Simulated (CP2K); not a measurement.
**C2H7BFNS (SMILES CSCB(N)F) at GFN1-xTB**

Aim: the energy difference between two shapes of C2H7BFNS at GFN1-xTB, from 2 runs. 

Program for the calculation: CP2K 2026.2.

**1. Starting point**

C2H7BFNS has 13 atoms, charge 0, and is taken as a singlet. SMILES: `CSCB(N)F`. Geometry: a rough force-field guess. This is one conformer, not always the lowest.

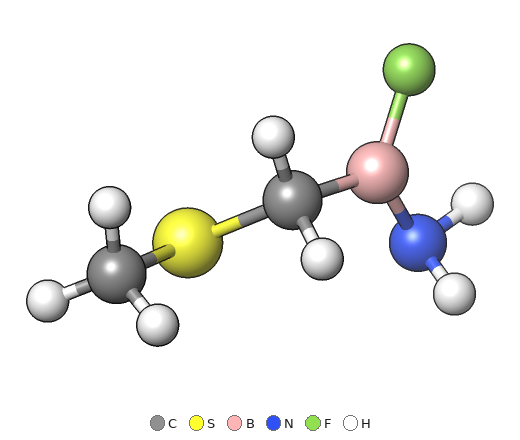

The structure, seen from a chosen angle (carbon grey, sulfur yellow, boron pink, nitrogen blue, fluorine green, hydrogen white).

**2. Energy and forces at GFN1-xTB**

gas.inp reads:

```
&global
  project_name gas
  run_type ENERGY_FORCE
  print_level MEDIUM
&end global

&force_eval
  method QS
  &dft
    ! Quickstep
    &qs
      method XTB
      eps_default 1.0E-10
      &xtb
        gfn_type 1
        check_atomic_charges F
      &end xtb
    &end qs
    &poisson
      periodic NONE
      poisson_solver ANALYTIC
    &end poisson
    &scf
      scf_guess ATOMIC
      eps_scf 1.0E-06
      max_scf 100
      added_mos 8
      &diagonalization
        algorithm STANDARD
      &end diagonalization
      &mixing
        method DIRECT_P_MIXING
        alpha 0.4
      &end mixing
      &smear ON
        method FERMI_DIRAC
        electronic_temperature [K] 300
      &end smear
    &end scf
    ! extra output
    &print
      &moments
        periodic F
        reference COM
        max_moment 1
      &end moments
      &mo ON
        energies T
        occupation_numbers T
        ndigits 6
        &each
          qs_scf 0
        &end each
        add_last NUMERIC
      &end mo
      &hirshfeld OFF
      &end hirshfeld
    &end print
  &end dft
  &subsys
    &cell
      abc 14.7 18.6 14.8
      periodic NONE
    &end cell
    &coord
      UNIT bohr
      C      0.5132496    -4.7914006     0.1016673
      S     -1.2039445    -2.0203062    -1.3258318
      C      0.0022677     0.2706088     0.8970530
      B     -0.8345031     3.0254515     0.2532233
      N     -0.3337256     4.2069083    -2.3028203
      F     -2.5095563     4.3803852     2.0747303
      H     -0.0102045    -6.4311159    -0.9958857
      H     -0.1177299    -4.9268940     2.0569669
      H      2.5053989    -4.3856764     0.0861715
      H      2.1639254     0.2940414     0.8709748
      H     -0.5574692    -0.2422629     2.9065878
      H      1.6569119     4.4820524    -2.2846789
      H     -1.2356919     6.0728239    -2.3101902
    &end coord
    &topology
      &center_coordinates
      &end center_coordinates
    &end topology
  &end subsys
  ! extra output
  &print
    &forces ON
    &end forces
  &end print
&end force_eval
```

On the command line:

```
$ OMP_NUM_THREADS=1 cp2k.psmp -i gas.inp -o gas.out
```

What it wrote:

```text
CP2K| version string:                                       CP2K version 2026.2
[...]
 GLOBAL| Method name                                                        CP2K
[...]
 GLOBAL| Run type                                                   ENERGY_FORCE
[...]
                             - Atoms:                                         13
[...]
                             - Spherical basis functions:                     43
[...]
 Number of electrons:                                                         36
[...]
     1 P_Mix/Diag. 0.40E+00    0.0     0.92646154       -21.3652234912 -2.14E+01
[...]
    13 DIIS/Diag.  0.53E-06    0.0     0.00000062       -21.4968533339 -6.70E-12
  *** SCF run converged in    13 steps ***
[...]
  Fermi energy:                                                -0.28946603445273
[...]
 TB_DIPOLE| Moment [Debye]          2.47831832      -0.61640910      -0.45712973
 TB_DIPOLE| Derivative [a.u.]       0.00000000       0.00000000       0.00000000
[...]
 ENERGY| Total FORCE_EVAL ( QS ) energy [hartree]            -21.496853333886012
 FORCES| Atomic forces [hartree/bohr]
 FORCES|   Atom     x               y               z               |f|
 FORCES|      1 -2.08418760E-02  2.59738550E-02 -3.29764136E-03   3.34648977E-02
 FORCES|      2  1.17212741E-02 -1.95435580E-02  6.42783825E-03   2.36781762E-02
 FORCES|      3  2.24230039E-02  9.80921943E-03  3.29526438E-02   4.10473949E-02
 FORCES|      4 -3.42619614E-02  2.97092131E-02 -7.99173140E-03   4.60476613E-02
 FORCES|      5  4.59528782E-03  4.22309025E-02  6.10993746E-02   7.44157199E-02
 FORCES|      6  3.66835155E-02 -2.84934936E-02 -4.41103100E-02   6.40568415E-02
 FORCES|      7  1.83038526E-03 -2.56548500E-03 -3.53426049E-04   3.17126686E-03
 FORCES|      8 -1.82121039E-04 -5.08387723E-03 -1.65256276E-03   5.34882599E-03
 FORCES|      9  7.45878087E-03 -2.92679390E-03 -3.61496462E-03   8.79019362E-03
 FORCES|     10 -2.47002021E-02 -3.97359048E-03 -9.60612250E-04   2.50362173E-02
 FORCES|     11  5.39219611E-03  4.75087197E-03 -2.26949414E-02   2.38056071E-02
 FORCES|     12 -3.44551694E-02 -4.62325867E-03 -1.19115957E-02   3.67480521E-02
 FORCES|     13  2.43368862E-02 -4.52640050E-02 -3.89207110E-03   5.15389406E-02
[...]
```

Run time: 0.38 s. Hardware: 1 thread of Arm Neoverse V1, shared host.

**3. The distorted shape**

qs.inp reads:

```
&force_eval
   method Quickstep
   &dft
      &qs
         method XTB
         eps_default 1.0E-10
         &xtb
            gfn_type 1
            check_atomic_charges F
         &end xtb
      &end qs
      &poisson
         periodic NONE
         poisson_solver ANALYTIC
      &end poisson
      &scf
         scf_guess ATOMIC
         eps_scf 1.0E-06
         max_scf 100
         added_mos 8
         &diagonalization
            algorithm STANDARD
         &end diagonalization
         &mixing
            method DIRECT_P_MIXING
            alpha 0.4
         &end mixing
         &smear ON
            method FERMI_DIRAC
            electronic_temperature [K] 300
         &end smear
      &end scf
      &print
         &moments
            periodic F
            reference COM
            max_moment 1
         &end moments
         &mo ON
            energies T
            occupation_numbers T
            ndigits 6
            &each
               qs_scf 0
            &end each
            add_last NUMERIC
         &end mo
         &hirshfeld OFF
         &end hirshfeld
      &end print
   &end dft
   &subsys
      &cell
         abc 14.6 18.5 14.7
         periodic NONE
      &end cell
      &coord
         UNIT bohr
         C      0.4535135    -4.7811961     0.1339419
         S     -1.2063180    -2.0186602    -1.3029473
         C      0.0047791     0.2392469     0.8694630
         B     -0.8335242     2.9822618     0.2952565
         N     -0.3443119     4.2418380    -2.3318956
         F     -2.5167240     4.4005901     2.1150986
         H     -0.0095053    -6.3362706    -1.0537434
         H     -0.0989442    -4.8382242     2.1042516
         H      2.4770719    -4.4095077     0.1003955
         H      2.2123496     0.2857663     0.9492434
         H     -0.5314817    -0.2090680     2.8332399
         H      1.6932003     4.5050126    -2.2531148
         H     -1.1813755     6.0387143    -2.3384416
      &end coord
      &topology
         &center_coordinates
         &end center_coordinates
      &end topology
   &end subsys
   &print
      &forces ON
      &end forces
   &end print
&end force_eval

&global
   project qs
   run_type ENERGY_FORCE
   print_level MEDIUM
&end global
```

On the command line:

```
$ OMP_NUM_THREADS=1 cp2k.psmp qs.inp > qs.out
```

What it wrote:

```text
CP2K| version string:                                       CP2K version 2026.2
[...]
 GLOBAL| Method name                                                        CP2K
[...]
 GLOBAL| Run type                                                   ENERGY_FORCE
[...]
                             - Atoms:                                         13
[...]
                             - Spherical basis functions:                     43
[...]
 Number of electrons:                                                         36
[...]
     1 P_Mix/Diag. 0.40E+00    0.0     1.06683749       -21.3477132662 -2.13E+01
[...]
    16 DIIS/Diag.  0.23E-06    0.0     0.00000028       -21.4880503202 -3.77E-12
  *** SCF run converged in    16 steps ***
[...]
  Fermi energy:                                                -0.29512632753895
[...]
 TB_DIPOLE| Moment [Debye]          2.48836012      -0.92970686      -0.31028490
 TB_DIPOLE| Derivative [a.u.]       0.00000000       0.00000000       0.00000000
[...]
 ENERGY| Total FORCE_EVAL ( QS ) energy [hartree]            -21.488050320216558
 FORCES| Atomic forces [hartree/bohr]
 FORCES|   Atom     x               y               z               |f|
 FORCES|      1 -1.83998726E-04  3.69008417E-02 -3.72118369E-03   3.70884508E-02
 FORCES|      2  6.86912353E-03 -2.17757412E-02 -2.49082268E-03   2.29689347E-02
 FORCES|      3  3.89302873E-02  2.06035878E-02  3.39695053E-02   5.56237574E-02
 FORCES|      4 -3.59422117E-02  4.92447053E-02 -2.38141747E-02   6.54522613E-02
 FORCES|      5  2.74395763E-02  1.19119819E-02  7.32901736E-02   7.91598080E-02
 FORCES|      6  4.02398035E-02 -3.40575658E-02 -4.55694277E-02   6.96830848E-02
 FORCES|      7 -4.93007969E-03 -1.45080609E-02 -4.00745541E-05   1.53228954E-02
 FORCES|      8 -5.17469132E-03 -1.11263684E-02 -3.40188008E-04   1.22755543E-02
 FORCES|      9  1.16877702E-03 -1.89692222E-03 -3.50137679E-03   4.15017988E-03
 FORCES|     10 -3.33527904E-02 -4.21125180E-03 -7.05723704E-03   3.43503692E-02
 FORCES|     11 -1.14125184E-03 -2.38266232E-03 -5.31750912E-03   5.93762905E-03
 FORCES|     12 -4.58082208E-02 -5.64191879E-03 -1.29488784E-02   4.79363932E-02
 FORCES|     13  1.18856769E-02 -2.30606252E-02 -2.45880627E-03   2.60596907E-02
[...]
```

Run time: 0.38 s. Hardware: 1 thread of Arm Neoverse V1, shared host.

**4. Summary of results**

Level: GFN1-xTB.

| quantity | value |
| --- | --- |
| first shape: total energy | -21.49685 Eh |
| first shape: dipole moment (from atomic charges alone) | 2.59 D |
| first shape: HOMO energy | -10.76 eV |
| first shape: LUMO energy | -7.00 eV |
| first shape: HOMO–LUMO gap | 3.76 eV |
| first shape: dispersion energy | -11.63 kJ/mol |
| first shape: largest force on an atom | 3.827 eV/Å |
| distorted shape: total energy | -21.48805 Eh |
| distorted shape: dipole moment (from atomic charges alone) | 2.67 D |
| distorted shape: HOMO energy | -10.80 eV |
| distorted shape: LUMO energy | -7.15 eV |
| distorted shape: HOMO–LUMO gap | 3.65 eV |
| distorted shape: dispersion energy | -11.65 kJ/mol |
| distorted shape: largest force on an atom | 4.071 eV/Å |
| energy change with the atoms displaced | 0.240 eV |

In words: With the atoms displaced the energy rises by 0.24 eV (5.5 kcal/mol). The first shape isn't relaxed at this level, so the change isn't measured from a minimum. The largest force (first shape) is 3.83 eV/Å: the shape isn't a stationary point for this species at this level. The dipole (first shape) comes from point charges on the atoms alone, without atomic dipoles, so it is partial. The dipole (distorted shape) comes from point charges on the atoms alone, without atomic dipoles, so it is partial.
